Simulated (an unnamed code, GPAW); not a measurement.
# Cutoff, mesh and smearing for N/W(100), part 2 of 3

Aim: the settings at which the work function of N/W(100) stops moving.

GPAW 26.7.0 and the unnamed code; unnamed-code plane waves; slab in vacuum with a dipole correction, relaxation (the session's first sound run).

So far: The starting structure; Relaxing the atoms.

### Step 2. Relaxing the atoms (continued)

The valence density, planar mean oscillates, so the rows of the table below give means over windows of 1.6 Å about each position, cut where the curve ends. Its maxima inside the range that stand out by 2 % of the span (Å: e/Å³): 9.0: 1.09, 10.5: 1.10, 12.2: 1.11, 13.7: 1.09, 15.7: 1.44. Its minima: 9.9: 0.603, 11.4: 0.552, 13.0: 0.604, 14.6: 0.465.

Table of valence density, planar mean by z; means over each step:

```csv
z (Å),"valence density, planar mean (e/Å³)"
4.00,3.1e-5
5.60,0.00106
7.20,0.0357
8.80,0.764
10.40,0.882
12.00,0.878
13.60,0.871
15.20,0.978
16.80,0.282
18.40,0.00267
20.00,6.4e-5
```

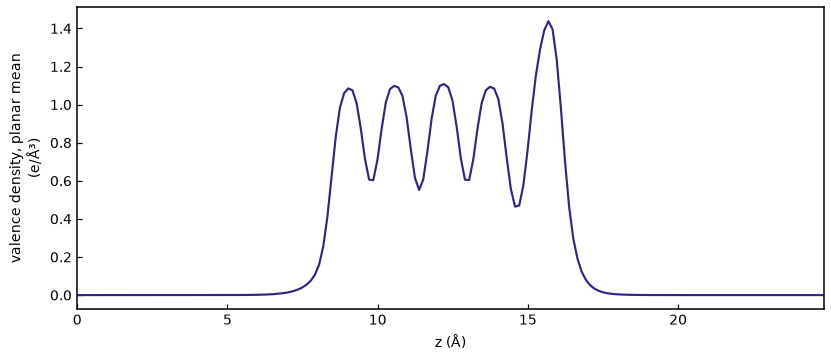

Valence density, planar mean against z.

The relaxation lowered the energy of the cell by 0.256 eV.

### Step 3. Plane waves, PBE

With the geometry fixed, the planar mean of the potential gives the vacuum level on each side.

This step: GPAW, PAW setups; slab in vacuum (GPAW 26.7.0).

The input, run.py:

```python
import json
import numpy as np
from ase import Atoms
from gpaw import GPAW, PW

slab = Atoms(
    ['W', 'W', 'W', 'W', 'W', 'N'],
    positions=[
        [0.00000, 0.00000, 9.00000],
        [1.58000, 1.58000, 10.58000],
        [0.00000, -0.00000, 12.18833],
        [1.58000, 1.58000, 13.75992],
        [0.00000, -0.00000, 15.52800],
        [1.58000, 1.58000, 15.86344]],
    cell=[[3.16, 0.0, 0.0], [0.0, 3.16, 0.0], [0.0, 0.0, 24.98038]],
    pbc=[True, True, False])

slab.calc = GPAW(mode=PW(500), xc='PBE', kpts={'size': (10, 10, 1), 'gamma': True},
                 occupations={'name': 'fermi-dirac', 'width': 0.1}, nbands='140%',
                 convergence={'density': 1e-05}, maxiter=200,
                 poissonsolver={'dipolelayer': 'xy'},
                 symmetry={'tolerance': 1e-3}, txt='slab.txt')
result = {}
energy = slab.get_potential_energy()
fermi = slab.calc.get_fermi_level()
v = slab.calc.get_electrostatic_potential().mean((0, 1)) - fermi
n = slab.calc.get_pseudo_density().mean((0, 1))
L = slab.cell[2, 2]
z = np.arange(len(v)) * L / len(v)
low, high = slab.positions[:, 2].min(), slab.positions[:, 2].max()
below, above = np.interp([low - 6.8, high + 6.8], z, v)
slopes = [np.interp(x, z, np.gradient(v, z)) for x in (low - 6.8, high + 6.8)]
eps = np.array([[slab.calc.get_eigenvalues(k, s) for k in range(len(slab.calc.get_ibz_k_points()))]
                for s in range(slab.calc.get_number_of_spins())]) - fermi
top, bottom = eps[eps < 0].max(), eps[eps > 0].min()
dipole = slab.get_dipole_moment()[2]
print(f'energy {energy:.4f} eV, Fermi level {fermi:.4f} eV, dipole {dipole:.5f} e A')
print(f'potential 6.8 A off the faces, from the Fermi level: lower {below:.4f} eV, upper {above:.4f} eV')
print(f'slope of the potential there: lower {slopes[0]:.5f}, upper {slopes[1]:.5f} eV/A')
print(f'nearest levels on the mesh: {top:.4f} and {bottom:.4f} eV')
print('magnetic moment', round(slab.get_magnetic_moment(), 3))
result.update(energy=energy, fermi=fermi, dipole=dipole, below=below, above=above, slopes=slopes, edges=[top, bottom],
              z=z.tolist(), v=v.tolist(), n=n.tolist(), positions=slab.positions.tolist(),
              forces=slab.get_forces(apply_constraint=False).tolist(), moments=slab.get_magnetic_moments().tolist())
json.dump(result, open('result.json', 'w'))
```

Run with:

```sh
> OMP_NUM_THREADS=1 OPENBLAS_NUM_THREADS=1 python run.py
```

Numbers of over 12 decimals in the logs are rounded to 6 here.

The program printed:

```text
energy -62.1941 eV, Fermi level 2.4886 eV, dipole 0.03499 e A
potential 6.8 A off the faces, from the Fermi level: lower 4.2000 eV, upper 3.5607 eV
slope of the potential there: lower -0.00043, upper 0.00002 eV/A
nearest levels on the mesh: -0.0019 and 0.0083 eV
magnetic moment 0.0
```

Hardware: 1 thread of Intel Xeon Platinum 8259CL at 2.50GHz (Skylake/Cascade Lake), shared host.

This step gave:

```
dipole along the normal                    : 0.03499 e·Å
levels nearest the Fermi level on the mesh : -0.001871, 0.008310 eV from the Fermi level
upper work function                        : 3.561 eV
lower work function                        : 4.200 eV
```

The electrostatic potential energy of an electron (without an applied field's), less the Fermi level, planar mean oscillates, so the rows of the table below give means over windows of 1.57 Å about each position, cut where the curve ends. Its maxima inside the range that stand out by 2 % of the span (Å: eV): 9.8: -8.52, 11.4: -8.60, 13.0: -9.24, 14.6: -6.65. Its minima: 9.0: -19.9, 10.5: -20.5, 12.2: -20.6, 13.8: -20.7, 15.7: -28.6.

Table of electrostatic potential energy of an electron (without an applied field's), less the Fermi level, planar mean by z; means over each step:

```csv
z (Å),"electrostatic potential energy of an electron (without an applied field's), less the Fermi level, planar mean (eV)"
0.79,4.16
2.35,4.20
3.92,4.20
5.49,4.17
7.06,3.24
8.63,-11.1
10.20,-14.3
11.77,-14.4
13.34,-14.7
14.91,-14.6
16.48,-7.71
18.05,3.37
19.62,3.55
21.19,3.56
22.76,3.56
24.33,3.59
```

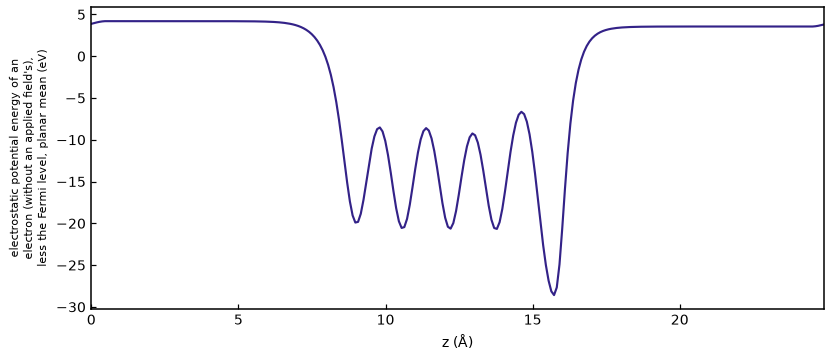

Electrostatic potential energy of an electron (without an applied field's), less the Fermi level, planar mean against z.

The pseudo valence density, planar mean oscillates, so the rows of the table below give means over windows of 1.57 Å about each position, cut where the curve ends. Its maxima inside the range that stand out by 2 % of the span (Å: e/Å³): 9.1: 1.32, 10.5: 1.36, 12.2: 1.37, 13.7: 1.33, 15.5: 1.66. Its minima: 9.8: 0.532, 11.5: 0.514, 13.0: 0.528, 14.6: 0.437.

Pseudo valence density, planar mean against z; means over each step:

```csv
z (Å),"pseudo valence density, planar mean (e/Å³)"
3.92,2.7e-5
5.49,8.4e-4
7.06,0.0261
8.63,0.719
10.20,0.884
11.77,0.877
13.34,0.881
14.91,0.874
16.48,0.516
18.05,0.00688
19.62,1.4e-4
```

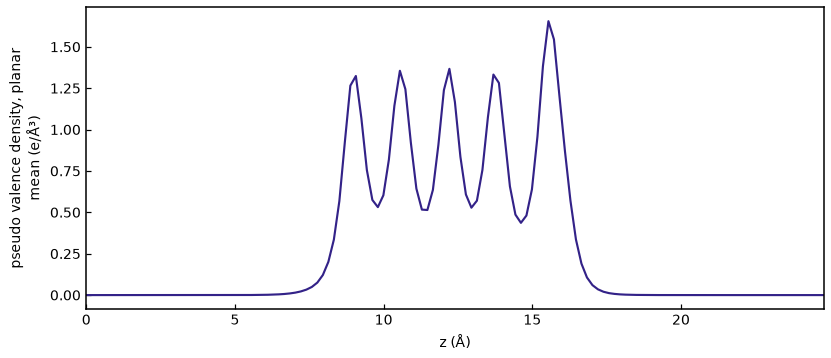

Pseudo valence density, planar mean against z.

Force by atom:

```csv
atom,x (eV/Å),y (eV/Å),z (eV/Å),size
W1,0.00,0.00,1.47,1.47
W2,0.00,0.00,-1.46,1.46
W3,0.00,0.00,0.01,0.01
W4,0.00,0.00,-0.04,0.04
W5,0.00,0.00,-0.02,0.02
N6,0.00,0.00,0.08,0.08
```

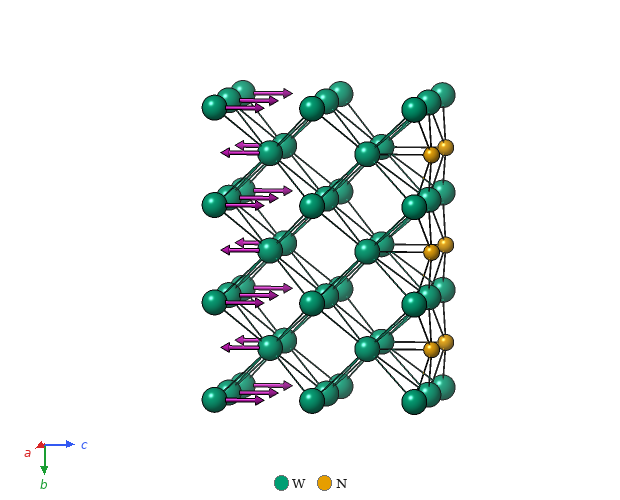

Force as arrows, the longest 1.47 eV/Å. 2×3×1 cells are drawn. Some periodic images of atoms are drawn too.

The potential is flat to 4.3e-4 eV/Å where it is read, so the vacuum is wide enough. The geometry is the other program's minimum; here the largest force on a free atom is 0.083 eV/Å.

### Step 4. Cutoff 200

The cutoff limits how sharply the smooth valence waves can vary, which tells mostly near the atoms.

run.py: that of step 3 with these lines changed.

```diff
@@ -17,3 +17,3 @@
 
-slab.calc = GPAW(mode=PW(500), xc='PBE', kpts={'size': (10, 10, 1), 'gamma': True},
+slab.calc = GPAW(mode=PW(200), xc='PBE', kpts={'size': (10, 10, 1), 'gamma': True},
                  occupations={'name': 'fermi-dirac', 'width': 0.1}, nbands='140%',
```

The program printed:

```text
energy -48.7202 eV, Fermi level 2.5305 eV, dipole 0.03307 e A
potential 6.8 A off the faces, from the Fermi level: lower 4.2229 eV, upper 3.6454 eV
slope of the potential there: lower -0.00007, upper 0.00286 eV/A
nearest levels on the mesh: -0.0404 and 0.0043 eV
magnetic moment 0.0
```

Hardware: 1 thread.

The run finished. A setting was moved off its sound value on purpose, so it serves as a test and not as the result.

The fault put into the input: a cutoff under that of the base run: the energy of the cell lies 13 eV from the base value (ecut = 200).

Side by side:

```csv
quantity,this run,sound run,difference
dipole along the normal (e·Å),0.033068,0.034985,-0.00192
upper work function (eV),3.6454,3.5607,0.0848
lower work function (eV),4.2229,4.2000,0.0229
```

One result that differs is the dipole along the normal, 0.0331 e·Å against 0.0350 e·Å.

### Step 5. Cutoff 300

The cutoff limits how sharply the smooth valence waves can vary, which tells mostly near the atoms.

run.py: that of step 4 with these lines changed.

```diff
@@ -17,3 +17,3 @@
 
-slab.calc = GPAW(mode=PW(200), xc='PBE', kpts={'size': (10, 10, 1), 'gamma': True},
+slab.calc = GPAW(mode=PW(300), xc='PBE', kpts={'size': (10, 10, 1), 'gamma': True},
                  occupations={'name': 'fermi-dirac', 'width': 0.1}, nbands='140%',
```

The program printed:

```text
energy -57.2627 eV, Fermi level 2.5042 eV, dipole 0.03452 e A
potential 6.8 A off the faces, from the Fermi level: lower 4.2092 eV, upper 3.5813 eV
slope of the potential there: lower -0.00080, upper 0.00094 eV/A
nearest levels on the mesh: -0.0317 and 0.0038 eV
magnetic moment 0.0
```

The run finished. A setting was moved off its sound value on purpose, so it serves as a test and not as the result.

The fault put into the input: a cutoff under that of the base run: the energy of the cell lies 4.9 eV from the base value (ecut = 300).

Side by side:

```csv
quantity,this run,sound run,difference
dipole along the normal (e·Å),0.034520,0.034985,-4.7e-4
upper work function (eV),3.5813,3.5607,0.0206
lower work function (eV),4.2092,4.2000,0.00918
```

### Step 6. Cutoff 700: ecut = 700

The cutoff limits how sharply the smooth valence waves can vary, which tells mostly near the atoms.

run.py: that of step 5 with these lines changed.

```diff
@@ -17,3 +17,3 @@
 
-slab.calc = GPAW(mode=PW(300), xc='PBE', kpts={'size': (10, 10, 1), 'gamma': True},
+slab.calc = GPAW(mode=PW(700), xc='PBE', kpts={'size': (10, 10, 1), 'gamma': True},
                  occupations={'name': 'fermi-dirac', 'width': 0.1}, nbands='140%',
```

The program printed:

```text
energy -62.7453 eV, Fermi level 2.4876 eV, dipole 0.03527 e A
potential 6.8 A off the faces, from the Fermi level: lower 4.1973 eV, upper 3.5590 eV
slope of the potential there: lower -0.00013, upper 0.00009 eV/A
nearest levels on the mesh: -0.0026 and 0.0082 eV
magnetic moment 0.0
```

This step gave:

```
dipole along the normal                    : 0.03527 e·Å
levels nearest the Fermi level on the mesh : -0.002621, 0.008200 eV from the Fermi level
upper work function                        : 3.559 eV
lower work function                        : 4.197 eV
```

The electrostatic potential energy of an electron (without an applied field's), less the Fermi level, planar mean oscillates, so the rows of the table below give means over windows of 1.64 Å about each position, cut where the curve ends. Its maxima inside the range that stand out by 2 % of the span (Å: eV): 9.8: -8.54, 11.4: -8.60, 13.0: -9.23, 14.6: -6.67. Its minima: 9.0: -19.9, 10.5: -20.5, 12.2: -20.7, 13.7: -20.7, 15.7: -28.5.

Electrostatic potential energy of an electron (without an applied field's), less the Fermi level, planar mean against z; means over each step:

```csv
z (Å),"electrostatic potential energy of an electron (without an applied field's), less the Fermi level, planar mean (eV)"
0.82,4.16
2.46,4.20
4.10,4.20
5.74,4.14
7.38,2.21
9.02,-13.0
10.66,-14.2
12.30,-14.4
13.94,-13.8
15.58,-18.2
17.22,1.79
18.86,3.53
20.50,3.56
22.14,3.56
23.78,3.56
```

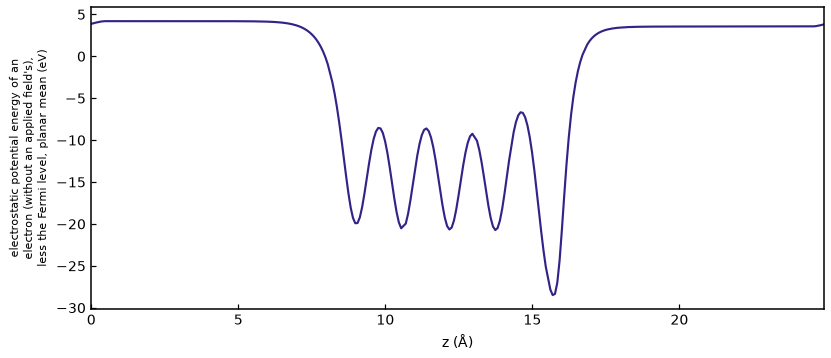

Electrostatic potential energy of an electron (without an applied field's), less the Fermi level, planar mean, plotted against z.

The pseudo valence density, planar mean oscillates, so the rows of the table below give means over windows of 1.56 Å about each position, cut where the curve ends. Its maxima inside the range that stand out by 2 % of the span (Å: e/Å³): 9.1: 1.33, 10.6: 1.35, 12.2: 1.37, 13.7: 1.35, 15.6: 1.66. Its minima: 9.8: 0.535, 11.4: 0.502, 13.0: 0.528, 14.7: 0.441.

Table of pseudo valence density, planar mean by z; means over each step:

```csv
z (Å),"pseudo valence density, planar mean (e/Å³)"
3.90,2.4e-5
5.46,7.6e-4
7.02,0.0228
8.58,0.697
10.14,0.885
11.70,0.870
13.26,0.883
14.82,0.827
16.38,0.619
17.94,0.00914
19.50,1.8e-4
21.06,6.8e-6
```

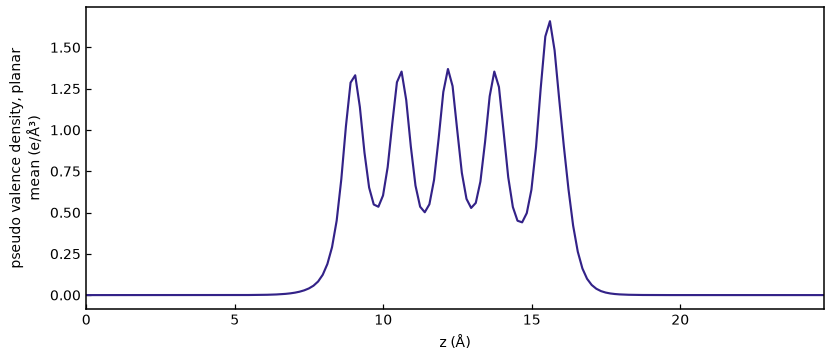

Pseudo valence density, planar mean, plotted against z.

Force by atom:

```csv
atom,x (eV/Å),y (eV/Å),z (eV/Å),size
W1,0.00,0.00,1.47,1.47
W2,0.00,0.00,-1.46,1.46
W3,0.00,0.00,0.01,0.01
W4,0.00,0.00,0.00,0.00
W5,0.00,0.00,0.00,0.00
N6,0.00,0.00,-0.01,0.01
```

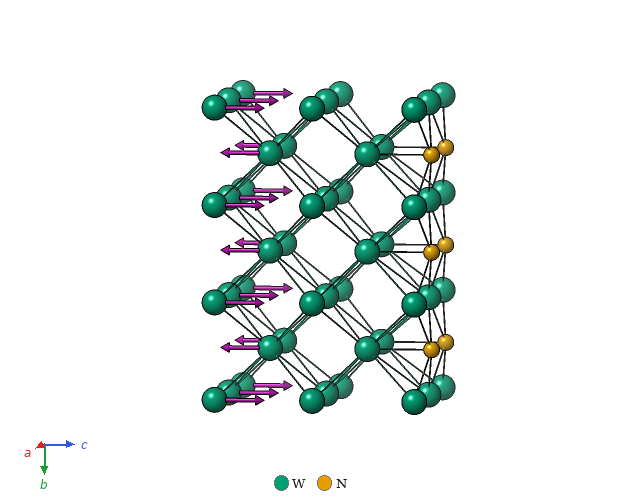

Force as arrows, the longest 1.47 eV/Å. 2×3×1 cells are drawn. Some periodic images of atoms are drawn too.

The upper face's work function is 3.559 eV, against 3.561 eV in the first plane-wave PBE run at this geometry.

### Step 7. K mesh 3×3

The mesh in the plane samples the bands: a metal's Fermi level needs it dense, and band edges must lie on it.

run.py: that of step 6 with these lines changed.

```diff
@@ -17,3 +17,3 @@
 
-slab.calc = GPAW(mode=PW(700), xc='PBE', kpts={'size': (10, 10, 1), 'gamma': True},
+slab.calc = GPAW(mode=PW(500), xc='PBE', kpts={'size': (3, 3, 1), 'gamma': True},
                  occupations={'name': 'fermi-dirac', 'width': 0.1}, nbands='140%',
```

The program printed:

```text
energy -61.8315 eV, Fermi level 2.3883 eV, dipole 0.05862 e A
potential 6.8 A off the faces, from the Fermi level: lower 4.5323 eV, upper 3.4647 eV
slope of the potential there: lower -0.00038, upper -0.00006 eV/A
nearest levels on the mesh: -0.0032 and 0.0188 eV
magnetic moment 0.0
```

The run finished with changed settings (kpts = [3, 3]); it serves as a test.

The two runs compared:

```csv
quantity,this run,sound run,difference
dipole along the normal (e·Å),0.058621,0.034985,0.0236
upper work function (eV),3.4647,3.5607,-0.0959
lower work function (eV),4.5323,4.2000,0.332
```

The two runs differ clearly in the dipole along the normal: 0.0586 e·Å against 0.0350 e·Å.

### Step 8. K mesh 6×6

The mesh in the plane samples the bands: a metal's Fermi level needs it dense, and band edges must lie on it.

run.py: that of step 7 with these lines changed.

```diff
@@ -17,3 +17,3 @@
 
-slab.calc = GPAW(mode=PW(500), xc='PBE', kpts={'size': (3, 3, 1), 'gamma': True},
+slab.calc = GPAW(mode=PW(500), xc='PBE', kpts={'size': (6, 6, 1), 'gamma': True},
                  occupations={'name': 'fermi-dirac', 'width': 0.1}, nbands='140%',
```

The program printed:

```text
energy -62.1858 eV, Fermi level 2.5080 eV, dipole 0.03064 e A
potential 6.8 A off the faces, from the Fermi level: lower 4.1493 eV, upper 3.5888 eV
slope of the potential there: lower -0.00043, upper 0.00004 eV/A
nearest levels on the mesh: -0.0056 and 0.0817 eV
magnetic moment 0.0
```

The run finished with changed settings (kpts = [6, 6]); it serves as a test.

Side by side:

```csv
quantity,this run,sound run,difference
dipole along the normal (e·Å),0.030641,0.034985,-0.00434
upper work function (eV),3.5888,3.5607,0.0281
lower work function (eV),4.1493,4.2000,-0.0506
```

The two runs differ clearly in the dipole along the normal: 0.0306 e·Å against 0.0350 e·Å.

### Step 9. K mesh 15×15: kpts = [15, 15]

The mesh in the plane samples the bands: a metal's Fermi level needs it dense, and band edges must lie on it.

run.py: that of step 8 with these lines changed.

```diff
@@ -17,3 +17,3 @@
 
-slab.calc = GPAW(mode=PW(500), xc='PBE', kpts={'size': (6, 6, 1), 'gamma': True},
+slab.calc = GPAW(mode=PW(500), xc='PBE', kpts={'size': (15, 15, 1), 'gamma': True},
                  occupations={'name': 'fermi-dirac', 'width': 0.1}, nbands='140%',
```

The program printed:

```text
energy -62.2002 eV, Fermi level 2.4920 eV, dipole 0.03418 e A
potential 6.8 A off the faces, from the Fermi level: lower 4.1863 eV, upper 3.5616 eV
slope of the potential there: lower -0.00043, upper 0.00002 eV/A
nearest levels on the mesh: -0.0012 and 0.0056 eV
magnetic moment 0.0
```

Numbers from this step:

```
dipole along the normal                    : 0.03418 e·Å
levels nearest the Fermi level on the mesh : -0.001174, 0.005611 eV from the Fermi level
upper work function                        : 3.562 eV
lower work function                        : 4.186 eV
```

The upper face's work function is 3.562 eV, against 3.561 eV in the first plane-wave PBE run at this geometry.

### Step 10. Scheme Methfessel-Paxton of order 0 (Gaussian), smearing 0.1

Smearing changes the occupations near the Fermi level, and with them the level itself. Smearing helps the SCF of a metal converge, but it blurs occupations at band edges near the Fermi level.

run.py: that of step 9 with these lines changed.

```diff
@@ -17,4 +17,4 @@
 
-slab.calc = GPAW(mode=PW(500), xc='PBE', kpts={'size': (15, 15, 1), 'gamma': True},
-                 occupations={'name': 'fermi-dirac', 'width': 0.1}, nbands='140%',
+slab.calc = GPAW(mode=PW(500), xc='PBE', kpts={'size': (10, 10, 1), 'gamma': True},
+                 occupations={'name': 'methfessel-paxton', 'width': 0.1}, nbands='140%',
                  convergence={'density': 1e-05}, maxiter=200,
```

The program printed:

```text
energy -62.1873 eV, Fermi level 2.5061 eV, dipole 0.03748 e A
potential 6.8 A off the faces, from the Fermi level: lower 4.2041 eV, upper 3.5196 eV
slope of the potential there: lower -0.00042, upper 0.00001 eV/A
nearest levels on the mesh: -0.0068 and 0.0051 eV
magnetic moment 0.0
```

Hardware: 1 thread.

Numbers from this step:

| Item | Value |
| --- | --- |
| dipole along the normal | 0.03748 e·Å |
| levels nearest the Fermi level on the mesh | -0.006824, 0.005107 eV from the Fermi level |
| upper work function | 3.520 eV |
| lower work function | 4.204 eV |

The upper face's work function is 3.520 eV, against 3.561 eV in the first plane-wave PBE run at this geometry.

(Part 2 of 3 ends here.)

[Logs are printed without paths, hosts, clocks, repeated set-up lines and the standing remarks that a program may print on its own settings, such as how far it seeks lower states.]

[Hosts, paths, dates, database ids (printed as entryN), source tags and the programs' standing remarks are cut or masked in the printed files.]
